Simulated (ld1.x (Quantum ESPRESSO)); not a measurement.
Input of ld1.x (Quantum ESPRESSO) 7.5:

```
 &input
   title='Lr', zed=103., rel=2, dft='PBESOL', iswitch=3,
   config='[Rn] 5f14 6d0 7s0 7p0', rel_dist='average',
   nld=5, rlderiv=2.40, eminld=-9.0, emaxld=5.0, deld=0.04
 /
 &inputp
   pseudotype=2, tm=.true., lloc=0,
   nlcc=.true., new_core_ps=.true., rcore=1.60,
   file_pseudopw='Lr.UPF', file_wfcaegen='ae.wfc', file_wfcncgen='nc.wfc', file_beta='beta', file_chi='chi'
 /
3
6P  2  1   6.00   0.00  2.20  2.20  0.0
6D  3  2   0.00   0.00  1.85  1.85  0.0
6S  1  0   2.00   0.00  2.00  2.00  0.0
 &test
   configts(1)='6s2 6p6 6d0 7s0 7p0'
 /
```

Command:
```bash
ld1.x < Lr.in > Lr.out
```

Functional and relativity: PBEsol, fully relativistic.

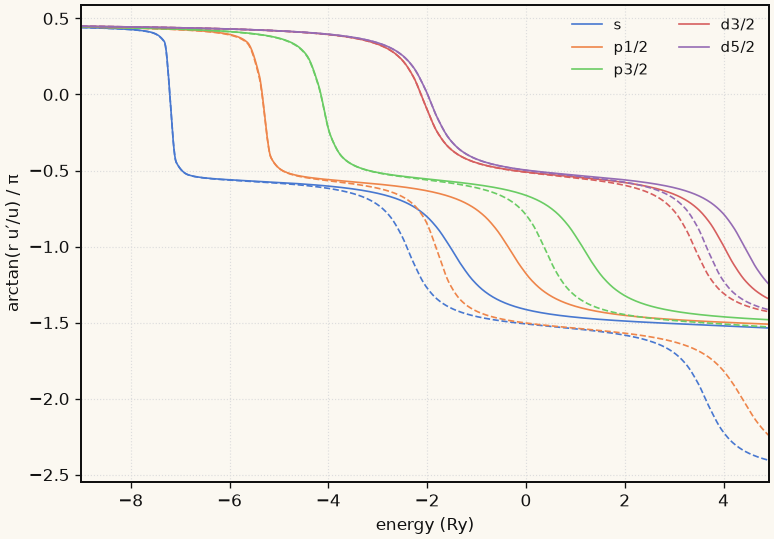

Unwrapped phase arctan(r u′/u) in units of π against energy, all-electron (solid) and pseudo (dashed); the pseudo phase is matched to the all-electron one at the reference energy. Here u = r R(r). A near-vertical step is a level narrower than the spacing of the points behind the curves.

Q: Is there a sign of a ghost state?

A: Going away from the reference energies, the phases part by more than π/2 in: s at about 3.7 Ry (above its reference energy, pseudo phase lower); p1/2 at about -1.6 Ry (above its reference energy, pseudo phase lower). Such a step is either a state that only one of the two atoms has or an ordinary level shifted in energy. The separate test gives: no ghost state below the valence levels in the p1/2, p3/2, d3/2, d5/2, s, f channels.

Q: Over which energies does the pseudo-atom scatter like the all-electron atom (phases within 0.05 rad)?

A: s: up to about -3.9 Ry; p1/2: up to about -3.4 Ry; p3/2: up to about -1.2 Ry; d3/2: up to about 1.9 Ry; d5/2: up to about 2.0 Ry.

Time and hardware: the calculation behind this needed 2.7 s of wall time on one thread (processor not recorded).
